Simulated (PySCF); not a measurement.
# C5H6F2: core binding energies at several levels of theory

How much do the core binding energies of C5H6F2 (`CC1=C(F)[C@@]1(C)F`) depend on the level of theory, and what does each level cost?

Programs: PySCF 2.14.0, with density-fitted response routines of our own. Each step states its level of theory. These are calculated values for one molecule in the gas phase, unless marked as measured. Atoms count from 0, in the outputs and in this text.

### Step 1. The molecule as given

13 atoms, charge 0, multiplicity 1; geometry from: PBE0-D3(BJ)/def2-SVP.

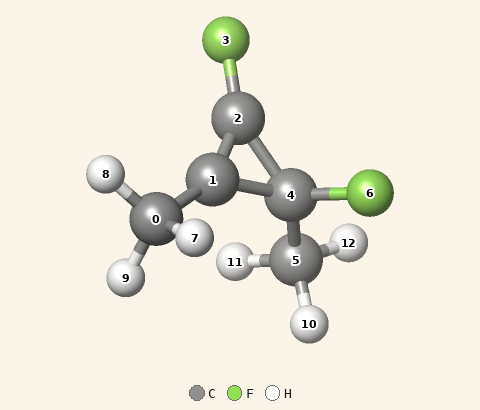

As it starts; carbon grey, fluorine green, hydrogen white, atoms numbered.

### Step 2. X-ray photoelectron lines: SCAN, X2C

The job: settings as JSON, then the geometry in Å.

```
{"job": {"kind": "xps"}, "charge": 0, "multiplicity": 1}
C     -2.018074    -0.124427    -0.026111
C     -0.669458     0.454922    -0.137948
C      0.220740     1.295837    -0.581571
F      0.488063     2.321694    -1.351458
C      0.749368     0.330012     0.356371
C      1.663748    -0.828382     0.061401
F      0.991503     0.759800     1.653702
H     -2.354626    -0.098835     1.021749
H     -2.744228     0.424866    -0.641019
H     -2.016065    -1.179498    -0.342776
H      1.454283    -1.661374     0.749666
H      1.533297    -1.179574    -0.971062
H      2.713656    -0.533049     0.205422
```

Method: delta-SCF UKS SCAN, pcX-2 on the ionised atom, pcseg-1 elsewhere, spin-free X2C.

Run with:

```sh
> OMP_NUM_THREADS=1 python probes_run.py task.json out
```

This one command runs all jobs of the session in turn.

Log:

```text
ground state, core basis on atom 0 (C), 159 functions
  cycle   1  E = -393.69327208  |g| = 6.41e-01
  cycle   2  E = -393.59556002  |g| = 9.74e-01
  cycle   3  E = -393.76716438  |g| = 1.74e-01
  cycle   4  E = -393.77367773  |g| = 5.17e-02
  cycle   5  E = -393.77411118  |g| = 3.12e-02
  cycle   6  E = -393.77432558  |g| = 6.14e-03
  cycle   7  E = -393.77433154  |g| = 1.55e-03
  cycle   8  E = -393.77433383  |g| = 6.01e-04
  cycle   9  E = -393.77433275  |g| = 2.57e-04
  E(ground) = -393.77770115 Eh
hole in C 1s of atom 0
  cycle   1  E = -382.50299319  |g| = 1.50e+00
  cycle   2  E = -381.51337746  |g| = 1.99e+00
  cycle   3  E = -382.84595815  |g| = 6.48e-01
  cycle   4  E = -382.96092566  |g| = 4.53e-01
  cycle   5  E = -383.05704806  |g| = 8.19e-02
  cycle   6  E = -383.05878887  |g| = 4.98e-02
  cycle   7  E = -383.05969819  |g| = 1.34e-02
  cycle   8  E = -383.05976630  |g| = 5.09e-03
  cycle   9  E = -383.05978246  |g| = 2.18e-03
  cycle  10  E = -383.05978627  |g| = 1.52e-03
  cycle  11  E = -383.05978937  |g| = 7.96e-04
  cycle  12  E = -383.05979074  |g| = 4.77e-04
  E(ion) = -383.06297779 Eh   <S^2> = 0.7687   hole on atom = 1.000   binding energy = 291.562 eV
ground state, core basis on atom 1 (C), 159 functions
  cycle   1  E = -393.77914365  |g| = 6.02e-02
  cycle   2  E = -393.77901396  |g| = 3.27e-02
  cycle   3  E = -393.77896590  |g| = 3.57e-02
  cycle   4  E = -393.77924497  |g| = 9.89e-03
  cycle   5  E = -393.77927083  |g| = 1.30e-03
  cycle   6  E = -393.77927214  |g| = 3.27e-04
  E(ground) = -393.78368570 Eh
hole in C 1s of atom 1
  cycle   1  E = -382.50263816  |g| = 1.52e+00
  cycle   2  E = -381.14918898  |g| = 2.26e+00
  cycle   3  E = -382.90064149  |g| = 6.77e-01
  cycle   4  E = -383.03176550  |g| = 3.70e-01
  cycle   5  E = -383.07465284  |g| = 1.18e-01
  cycle   6  E = -383.07940160  |g| = 3.98e-02
  cycle   7  E = -383.08010741  |g| = 1.34e-02
  cycle   8  E = -383.08022157  |g| = 7.14e-03
  cycle   9  E = -383.08026756  |g| = 3.09e-03
  cycle  10  E = -383.08028814  |g| = 2.59e-03
  cycle  11  E = -383.08029257  |g| = 9.46e-04
  cycle  12  E = -383.08029359  |g| = 5.82e-04
  cycle  13  E = -383.08029297  |g| = 1.55e-04
  E(ion) = -383.08453360 Eh   <S^2> = 0.7986   hole on atom = 1.000   binding energy = 291.139 eV
ground state, core basis on atom 2 (C), 159 functions
  cycle   1  E = -393.78305103  |g| = 5.86e-02
  cycle   2  E = -393.78288915  |g| = 3.25e-02
  cycle   3  E = -393.78266615  |g| = 4.48e-02
  cycle   4  E = -393.78311421  |g| = 4.66e-03
  cycle   5  E = -393.78311890  |g| = 9.49e-04
  cycle   6  E = -393.78311869  |g| = 2.83e-04
  E(ground) = -393.78697197 Eh
hole in C 1s of atom 2
  cycle   1  E = -382.44156981  |g| = 1.52e+00
  cycle   2  E = -380.30484768  |g| = 2.62e+00
  cycle   3  E = -382.77459207  |g| = 7.45e-01
  cycle   4  E = -382.89640121  |g| = 5.62e-01
  cycle   5  E = -383.00663546  |g| = 1.54e-01
  cycle   6  E = -383.01368030  |g| = 7.62e-02
  cycle   7  E = -383.01582241  |g| = 2.21e-02
  cycle   8  E = -383.01605558  |g| = 7.23e-03
  cycle   9  E = -383.01611242  |g| = 3.72e-03
  cycle  10  E = -383.01614524  |g| = 2.31e-03
  cycle  11  E = -383.01615769  |g| = 1.26e-03
  cycle  12  E = -383.01616005  |g| = 5.93e-04
  cycle  13  E = -383.01616032  |g| = 2.85e-04
  E(ion) = -383.02058183 Eh   <S^2> = 0.7996   hole on atom = 1.000   binding energy = 292.968 eV
ground state, core basis on atom 3 (F), 159 functions
  cycle   1  E = -393.82104273  |g| = 1.21e-01
  cycle   2  E = -393.81970477  |g| = 9.76e-02
  cycle   3  E = -393.81997938  |g| = 8.54e-02
  cycle   4  E = -393.82134931  |g| = 1.37e-02
  cycle   5  E = -393.82139194  |g| = 8.96e-04
  cycle   6  E = -393.82139206  |g| = 3.44e-04
  E(ground) = -393.82692400 Eh
hole in F 1s of atom 3
  cycle   1  E = -367.42512599  |g| = 2.58e+00
  cycle   2  E = -366.36048497  |g| = 2.58e+00
  cycle   3  E = -367.61621070  |g| = 1.13e+00
  cycle   4  E = -368.15654392  |g| = 6.01e-01
  cycle   5  E = -368.32613350  |g| = 9.10e-02
  cycle   6  E = -368.32698278  |g| = 7.91e-02
  cycle   7  E = -368.32971423  |g| = 1.43e-02
  cycle   8  E = -368.32976137  |g| = 9.11e-03
  cycle   9  E = -368.32979942  |g| = 1.51e-03
  cycle  10  E = -368.32980480  |g| = 1.11e-03
  cycle  11  E = -368.32980928  |g| = 9.13e-04
  cycle  12  E = -368.32981518  |g| = 5.36e-04
  cycle  13  E = -368.32981832  |g| = 2.41e-04
  E(ion) = -368.34165130 Eh   <S^2> = 0.7613   hole on atom = 1.000   binding energy = 693.490 eV
ground state, core basis on atom 4 (C), 159 functions
  cycle   1  E = -393.78156624  |g| = 1.05e-01
  cycle   2  E = -393.77836811  |g| = 1.62e-01
  cycle   3  E = -393.78260701  |g| = 2.72e-02
  cycle   4  E = -393.78265127  |g| = 2.20e-02
  cycle   5  E = -393.78277171  |g| = 2.28e-03
  cycle   6  E = -393.78277219  |g| = 6.11e-04
  cycle   7  E = -393.78277345  |g| = 1.87e-04
  E(ground) = -393.78575985 Eh
hole in C 1s of atom 4
  cycle   1  E = -382.43733001  |g| = 1.52e+00
  cycle   2  E = -380.49175348  |g| = 2.59e+00
  cycle   3  E = -382.86842650  |g| = 5.71e-01
  cycle   4  E = -382.93198222  |g| = 4.51e-01
  cycle   5  E = -382.99867386  |g| = 1.16e-01
  cycle   6  E = -383.00282575  |g| = 3.62e-02
  cycle   7  E = -383.00332628  |g| = 1.56e-02
  cycle   8  E = -383.00342901  |g| = 7.70e-03
  cycle   9  E = -383.00346167  |g| = 2.93e-03
  cycle  10  E = -383.00346566  |g| = 2.25e-03
  cycle  11  E = -383.00346819  |g| = 7.57e-04
  cycle  12  E = -383.00346856  |g| = 2.96e-04
  E(ion) = -383.00710109 Eh   <S^2> = 0.7759   hole on atom = 1.000   binding energy = 293.302 eV
ground state, core basis on atom 5 (C), 159 functions
  cycle   1  E = -393.77446267  |g| = 5.86e-02
  cycle   2  E = -393.77436884  |g| = 3.00e-02
  cycle   3  E = -393.77438093  |g| = 3.07e-02
  cycle   4  E = -393.77454884  |g| = 4.80e-03
  cycle   5  E = -393.77455292  |g| = 4.58e-04
  E(ground) = -393.77816977 Eh
hole in C 1s of atom 5
  cycle   1  E = -382.52647443  |g| = 1.50e+00
  cycle   2  E = -381.85883079  |g| = 1.82e+00
  cycle   3  E = -383.01800233  |g| = 3.95e-01
  cycle   4  E = -383.05682967  |g| = 2.55e-01
  cycle   5  E = -383.08042745  |g| = 5.39e-02
  cycle   6  E = -383.08108440  |g| = 2.94e-02
  cycle   7  E = -383.08143597  |g| = 8.90e-03
  cycle   8  E = -383.08146118  |g| = 5.45e-03
  cycle   9  E = -383.08147477  |g| = 2.13e-03
  cycle  10  E = -383.08147803  |g| = 8.24e-04
  cycle  11  E = -383.08147841  |g| = 2.65e-04
  E(ion) = -383.08478475 Eh   <S^2> = 0.7678   hole on atom = 1.000   binding energy = 290.982 eV
ground state, core basis on atom 6 (F), 159 functions
  cycle   1  E = -393.82075973  |g| = 1.15e-01
  cycle   2  E = -393.82056986  |g| = 4.58e-02
  cycle   3  E = -393.82037088  |g| = 5.91e-02
  cycle   4  E = -393.82088812  |g| = 4.05e-03
  cycle   5  E = -393.82089078  |g| = 8.51e-04
  cycle   6  E = -393.82089054  |g| = 3.21e-04
  E(ground) = -393.82657147 Eh
hole in F 1s of atom 6
  cycle   1  E = -367.49373763  |g| = 2.58e+00
  cycle   2  E = -367.07527818  |g| = 2.33e+00
  cycle   3  E = -368.19231076  |g| = 6.58e-01
  cycle   4  E = -368.30291205  |g| = 4.52e-01
  cycle   5  E = -368.39448384  |g| = 6.13e-02
  cycle   6  E = -368.39492297  |g| = 5.17e-02
  cycle   7  E = -368.39590397  |g| = 9.88e-03
  cycle   8  E = -368.39593770  |g| = 4.62e-03
  cycle   9  E = -368.39594620  |g| = 2.16e-03
  cycle  10  E = -368.39594875  |g| = 4.98e-04
  E(ion) = -368.40786874 Eh   <S^2> = 0.7577   hole on atom = 1.000   binding energy = 691.678 eV
```

Wall time 52 s (1 thread of Arm Neoverse V1, shared host); peak memory 0.65 GiB.

The holes in one table. −ε is the ground-state orbital energy:

| hole | stands for | environment | ΔSCF (eV) | −ε (eV) | ⟨S²⟩ |
| --- | --- | --- | --- | --- | --- |
| C1s on C0 | C0 | allylic methyl carbon | 291.56 | 274.4 | 0.769 |
| C1s on C1 | C1 | fully substituted alkene carbon | 291.14 | 274.5 | 0.799 |
| C1s on C2 | C2 | fully substituted alkene carbon bonded to F | 292.97 | 276.3 | 0.800 |
| F1s on F3 | F3 | vinylic fluorine | 693.49 | 667.9 | 0.761 |
| C1s on C4 | C4 | three-membered-ring carbon bearing a halogen | 293.30 | 276.4 | 0.776 |
| C1s on C5 | C5 | methyl carbon | 290.98 | 273.7 | 0.768 |
| F1s on F6 | F6 | fluorine on an sp3 carbon | 691.68 | 666.0 | 0.758 |

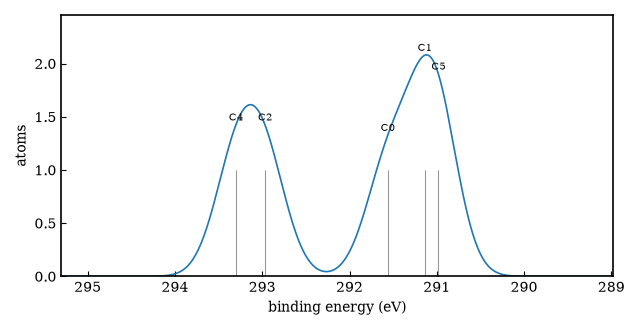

The C1s photoelectron lines, weighted by the number of atoms. Lines are broadened to a width of 0.60 eV (Gaussian).

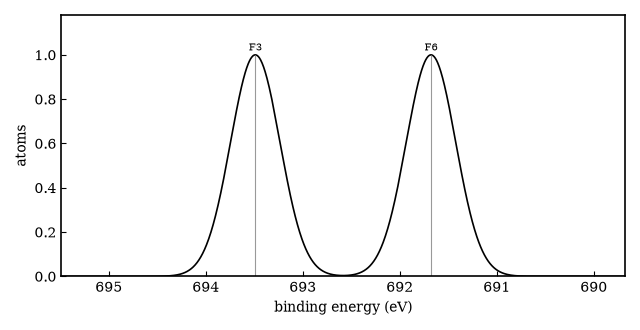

The F1s photoelectron lines, weighted by the number of atoms. Lines are broadened to a width of 0.60 eV (Gaussian).

### Step 3. Core-electron binding energies: B3LYP, X2C

The job, as its differences from that of step 2:

```diff
@@ -1,2 +1,2 @@
-{"job": {"kind": "xps"}, "charge": 0, "multiplicity": 1}
+{"job": {"kind": "xps", "xc": "B3LYP"}, "charge": 0, "multiplicity": 1}
 C     -2.018074    -0.124427    -0.026111
```

With the program's defaults for keys left out, this is: delta-SCF UKS B3LYP, pcX-2 on the ionised atom, pcseg-1 elsewhere, spin-free X2C.

Log:

```text
ground state, core basis on atom 0 (C), 159 functions
  cycle   1  E = -393.84989859  |g| = 6.19e-01
  cycle   2  E = -393.77437851  |g| = 9.17e-01
  cycle   3  E = -393.92066438  |g| = 1.07e-01
  cycle   4  E = -393.92296799  |g| = 4.02e-02
  cycle   5  E = -393.92329147  |g| = 1.69e-02
  cycle   6  E = -393.92334844  |g| = 5.12e-03
  cycle   7  E = -393.92335479  |g| = 8.43e-04
  cycle   8  E = -393.92335525  |g| = 1.36e-04
  E(ground) = -393.92336822 Eh
hole in C 1s of atom 0
  cycle   1  E = -382.65552575  |g| = 1.51e+00
  cycle   2  E = -381.98509420  |g| = 1.82e+00
  cycle   3  E = -383.09310495  |g| = 4.82e-01
  cycle   4  E = -383.14446270  |g| = 3.56e-01
  cycle   5  E = -383.20342721  |g| = 4.13e-02
  cycle   6  E = -383.20398097  |g| = 2.29e-02
  cycle   7  E = -383.20418789  |g| = 6.03e-03
  cycle   8  E = -383.20420144  |g| = 1.51e-03
  cycle   9  E = -383.20420349  |g| = 7.72e-04
  cycle  10  E = -383.20420437  |g| = 4.05e-04
  E(ion) = -383.20422040 Eh   <S^2> = 0.7596   hole on atom = 1.000   binding energy = 291.683 eV
ground state, core basis on atom 1 (C), 159 functions
  cycle   1  E = -393.92774355  |g| = 4.46e-02
  cycle   2  E = -393.92763883  |g| = 2.88e-02
  cycle   3  E = -393.92768613  |g| = 2.51e-02
  cycle   4  E = -393.92782157  |g| = 4.87e-03
  cycle   5  E = -393.92782673  |g| = 7.80e-04
  cycle   6  E = -393.92782697  |g| = 1.26e-04
  E(ground) = -393.92793944 Eh
hole in C 1s of atom 1
  cycle   1  E = -382.65452843  |g| = 1.53e+00
  cycle   2  E = -381.59631946  |g| = 2.12e+00
  cycle   3  E = -383.11201243  |g| = 5.31e-01
  cycle   4  E = -383.19415781  |g| = 2.83e-01
  cycle   5  E = -383.22081573  |g| = 7.01e-02
  cycle   6  E = -383.22253708  |g| = 2.10e-02
  cycle   7  E = -383.22274481  |g| = 6.10e-03
  cycle   8  E = -383.22277303  |g| = 2.82e-03
  cycle   9  E = -383.22278575  |g| = 1.25e-03
  cycle  10  E = -383.22279010  |g| = 9.36e-04
  cycle  11  E = -383.22279119  |g| = 2.91e-04
  E(ion) = -383.22280930 Eh   <S^2> = 0.7718   hole on atom = 1.000   binding energy = 291.301 eV
ground state, core basis on atom 2 (C), 159 functions
  cycle   1  E = -393.93140025  |g| = 5.05e-02
  cycle   2  E = -393.93095169  |g| = 5.37e-02
  cycle   3  E = -393.93148346  |g| = 2.18e-02
  cycle   4  E = -393.93158677  |g| = 7.36e-03
  cycle   5  E = -393.93159797  |g| = 3.75e-04
  E(ground) = -393.93156788 Eh
hole in C 1s of atom 2
  cycle   1  E = -382.59441192  |g| = 1.52e+00
  cycle   2  E = -381.34485361  |g| = 2.23e+00
  cycle   3  E = -383.05609001  |g| = 4.87e-01
  cycle   4  E = -383.11361935  |g| = 3.38e-01
  cycle   5  E = -383.15689525  |g| = 9.73e-02
  cycle   6  E = -383.16000850  |g| = 2.76e-02
  cycle   7  E = -383.16029252  |g| = 8.00e-03
  cycle   8  E = -383.16032497  |g| = 3.86e-03
  cycle   9  E = -383.16034209  |g| = 1.32e-03
  cycle  10  E = -383.16034691  |g| = 8.46e-04
  cycle  11  E = -383.16034802  |g| = 3.83e-04
  E(ion) = -383.16024468 Eh   <S^2> = 0.7721   hole on atom = 1.000   binding energy = 293.103 eV
ground state, core basis on atom 3 (F), 159 functions
  cycle   1  E = -393.97540449  |g| = 8.65e-02
  cycle   2  E = -393.97496775  |g| = 6.86e-02
  cycle   3  E = -393.97539985  |g| = 4.10e-02
  cycle   4  E = -393.97564015  |g| = 7.09e-03
  cycle   5  E = -393.97565263  |g| = 7.19e-04
  cycle   6  E = -393.97565249  |g| = 2.51e-04
  E(ground) = -393.97558952 Eh
hole in F 1s of atom 3
  cycle   1  E = -367.58911828  |g| = 2.60e+00
  cycle   2  E = -366.85830929  |g| = 2.49e+00
  cycle   3  E = -368.03104859  |g| = 9.59e-01
  cycle   4  E = -368.35556295  |g| = 5.54e-01
  cycle   5  E = -368.49857073  |g| = 5.87e-02
  cycle   6  E = -368.49907871  |g| = 4.69e-02
  cycle   7  E = -368.50002691  |g| = 5.46e-03
  cycle   8  E = -368.50003556  |g| = 3.20e-03
  cycle   9  E = -368.50003999  |g| = 6.10e-04
  cycle  10  E = -368.50004050  |g| = 2.73e-04
  E(ion) = -368.49993692 Eh   <S^2> = 0.7558   hole on atom = 1.000   binding energy = 693.228 eV
ground state, core basis on atom 4 (C), 159 functions
  cycle   1  E = -393.92984882  |g| = 7.49e-02
  cycle   2  E = -393.92867170  |g| = 1.04e-01
  cycle   3  E = -393.93047177  |g| = 1.34e-02
  cycle   4  E = -393.93048379  |g| = 9.62e-03
  cycle   5  E = -393.93050603  |g| = 6.24e-04
  cycle   6  E = -393.93050742  |g| = 2.11e-04
  E(ground) = -393.93043502 Eh
hole in C 1s of atom 4
  cycle   1  E = -382.58907156  |g| = 1.52e+00
  cycle   2  E = -381.31187431  |g| = 2.29e+00
  cycle   3  E = -383.08199325  |g| = 4.05e-01
  cycle   4  E = -383.12918019  |g| = 2.31e-01
  cycle   5  E = -383.14656188  |g| = 7.11e-02
  cycle   6  E = -383.14814810  |g| = 1.71e-02
  cycle   7  E = -383.14827591  |g| = 4.61e-03
  cycle   8  E = -383.14828543  |g| = 2.83e-03
  cycle   9  E = -383.14829048  |g| = 9.06e-04
  cycle  10  E = -383.14829102  |g| = 4.91e-04
  E(ion) = -383.14819760 Eh   <S^2> = 0.7624   hole on atom = 1.000   binding energy = 293.400 eV
ground state, core basis on atom 5 (C), 159 functions
  cycle   1  E = -393.92374565  |g| = 4.70e-02
  cycle   2  E = -393.92364151  |g| = 3.49e-02
  cycle   3  E = -393.92380678  |g| = 1.86e-02
  cycle   4  E = -393.92386238  |g| = 3.74e-03
  cycle   5  E = -393.92386491  |g| = 3.47e-04
  E(ground) = -393.92390352 Eh
hole in C 1s of atom 5
  cycle   1  E = -382.67940383  |g| = 1.51e+00
  cycle   2  E = -382.18489339  |g| = 1.72e+00
  cycle   3  E = -383.18775963  |g| = 3.09e-01
  cycle   4  E = -383.21503348  |g| = 1.75e-01
  cycle   5  E = -383.22629898  |g| = 2.88e-02
  cycle   6  E = -383.22656292  |g| = 1.23e-02
  cycle   7  E = -383.22663095  |g| = 3.18e-03
  cycle   8  E = -383.22663578  |g| = 1.41e-03
  cycle   9  E = -383.22663646  |g| = 8.08e-04
  cycle  10  E = -383.22663735  |g| = 3.78e-04
  E(ion) = -383.22675873 Eh   <S^2> = 0.7597   hole on atom = 1.000   binding energy = 291.084 eV
ground state, core basis on atom 6 (F), 159 functions
  cycle   1  E = -393.97571367  |g| = 8.01e-02
  cycle   2  E = -393.97562427  |g| = 3.56e-02
  cycle   3  E = -393.97560420  |g| = 3.75e-02
  cycle   4  E = -393.97579943  |g| = 1.52e-03
  cycle   5  E = -393.97580095  |g| = 5.64e-04
  cycle   6  E = -393.97580200  |g| = 1.02e-04
  E(ground) = -393.97573914 Eh
hole in F 1s of atom 6
  cycle   1  E = -367.65824127  |g| = 2.60e+00
  cycle   2  E = -367.43188897  |g| = 2.26e+00
  cycle   3  E = -368.45402598  |g| = 5.17e-01
  cycle   4  E = -368.50695854  |g| = 3.66e-01
  cycle   5  E = -368.56769062  |g| = 3.27e-02
  cycle   6  E = -368.56795331  |g| = 2.18e-02
  cycle   7  E = -368.56814514  |g| = 4.54e-03
  cycle   8  E = -368.56815205  |g| = 1.07e-03
  cycle   9  E = -368.56815236  |g| = 3.79e-04
  E(ion) = -368.56801346 Eh   <S^2> = 0.7552   hole on atom = 1.000   binding energy = 691.379 eV
```

Wall time 60 s (1 thread of Arm Neoverse V1, shared host); peak memory 0.63 GiB.

Binding energies by hole, beside the orbital energy of the ground state; the difference holds orbital relaxation and, for a density functional, its self-interaction error:

| hole | stands for | environment | ΔSCF (eV) | −ε (eV) | ⟨S²⟩ |
| --- | --- | --- | --- | --- | --- |
| C1s on C0 | C0 | allylic methyl carbon | 291.68 | 277.7 | 0.760 |
| C1s on C1 | C1 | fully substituted alkene carbon | 291.30 | 277.8 | 0.772 |
| C1s on C2 | C2 | fully substituted alkene carbon bonded to F | 293.10 | 279.6 | 0.772 |
| F1s on F3 | F3 | vinylic fluorine | 693.23 | 673.3 | 0.756 |
| C1s on C4 | C4 | three-membered-ring carbon bearing a halogen | 293.40 | 279.7 | 0.762 |
| C1s on C5 | C5 | methyl carbon | 291.08 | 277.1 | 0.760 |
| F1s on F6 | F6 | fluorine on an sp3 carbon | 691.38 | 671.4 | 0.755 |

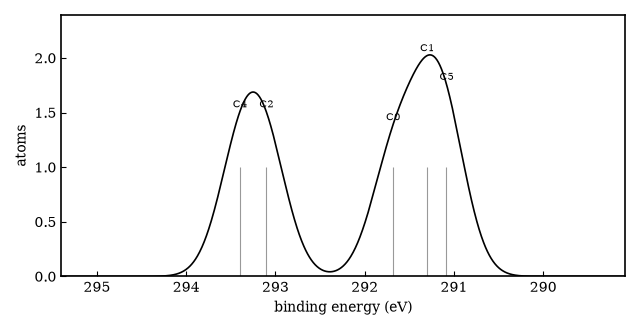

The C1s photoelectron lines, weighted by the number of atoms. Lines are broadened to a width of 0.60 eV (Gaussian).

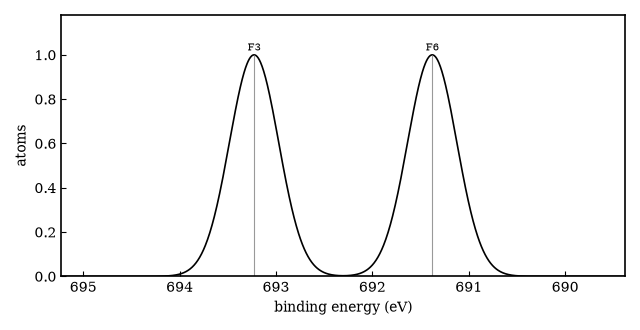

The F1s photoelectron lines, weighted by the number of atoms. Lines are broadened to a width of 0.60 eV (Gaussian).

(Continued in part 2 of 4.)
